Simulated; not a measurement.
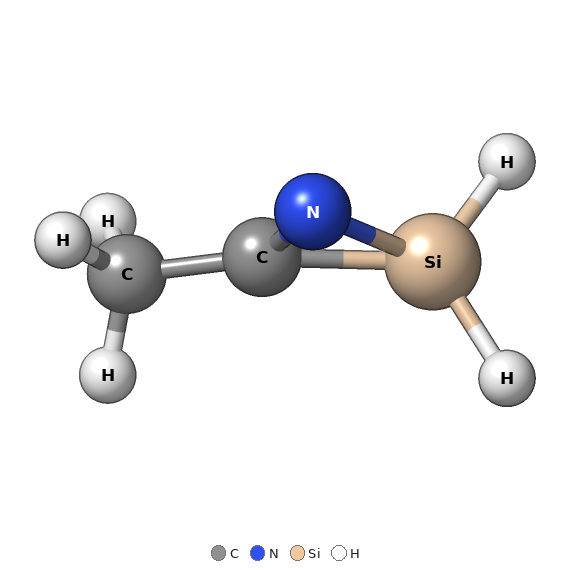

Computed geometry: PBE0-D4/def2-TZVP optimisation. No frequency run is at hand to confirm it as a minimum. Properties computed with RKS PBE0-D4/def2-TZVPP.

Computed properties:

The species is C₂H₅NSi.
- HOMO energy (Kohn–Sham orbital): −6.51 eV
- LUMO energy (Kohn–Sham orbital): −0.36 eV
- HOMO–LUMO gap: 6.15 eV
- dispersion correction: −13.4 kJ/mol

Run time: the PBE0-D4/def2-TZVPP run behind this (9 atoms in its input) took 2.6 s (wall time) on 2 threads of Arm Neoverse V2. The host was shared with other jobs. The program was a development build.
